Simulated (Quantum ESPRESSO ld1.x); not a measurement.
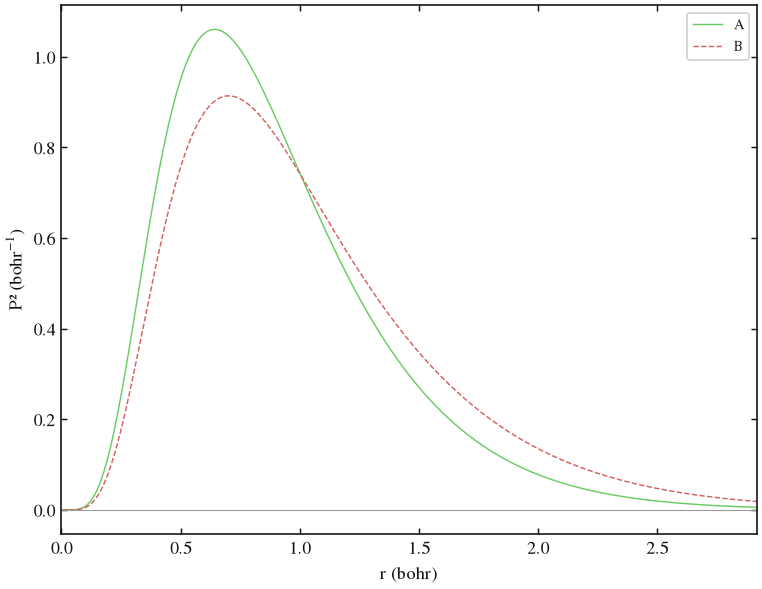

Two charge states of iron were computed: Fe²⁺ in [Ar] 3d6 (high spin); Fe³⁺ in 1s1 2s2 2p6 3s2 3p6 3d6 (high spin). Computed with Quantum ESPRESSO ld1.x 7.5: non-relativistic Kohn-Sham, LDA (Slater exchange, Perdew-Zunger correlation), spin-polarised, spherical densities, point nucleus, Perdew-Zunger self-interaction correction.

The plot shows P² of the 3d up orbital in both runs.

Question: Assign A and B.

Answer: A is Fe³⁺ in 1s1 2s2 2p6 3s2 3p6 3d6 (high spin) (⟨r⟩ = 0.910 bohr, eigenvalue −58.0 eV); B is Fe²⁺ in [Ar] 3d6 (high spin) (⟨r⟩ = 1.04 bohr, eigenvalue −36.4 eV). Fewer electrons screen less, so the orbital shrinks.

Time and hardware: of two timed runs behind this, the shorter needed 4.1 s of wall time and the longer 4.8 s, on one thread (processor not recorded).
